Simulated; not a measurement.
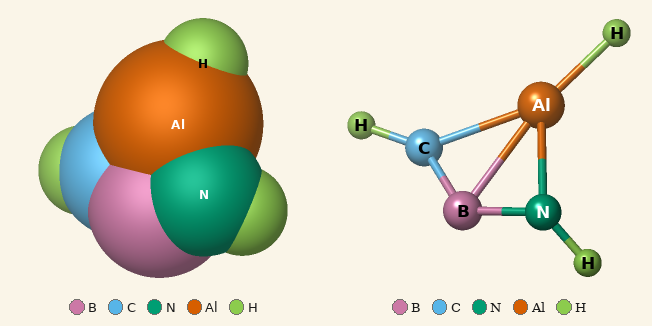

Simulated data, not a measurement (program: the program).

Both panels show the same species.

What is the molecular formula?

Answer. CH₃AlBN, 7 atoms: 1 carbon, 3 hydrogen, 1 aluminium, 1 boron and 1 nitrogen.

How many sets of symmetry-equivalent atoms are there?

Answer. 7: 1 B, 1 C, 1 N, 1 Al, 1 H, 1 H, 1 H.

How many bonds of each kind are drawn?

Answer. 1 C–B, 1 Al–B, 1 C–H, 1 Al–N, 1 B–N, 1 N–H, 1 C–Al, 1 Al–H. Sticks follow a distance rule.

What is the point group of this geometry?

Answer. C1.

Time and hardware: the PBE0-D4/def2-TZVP run behind this (7 atoms in its input) took 30 s of wall time on 2 threads of Arm Neoverse V2. The host was shared with other jobs. The program was a development build.
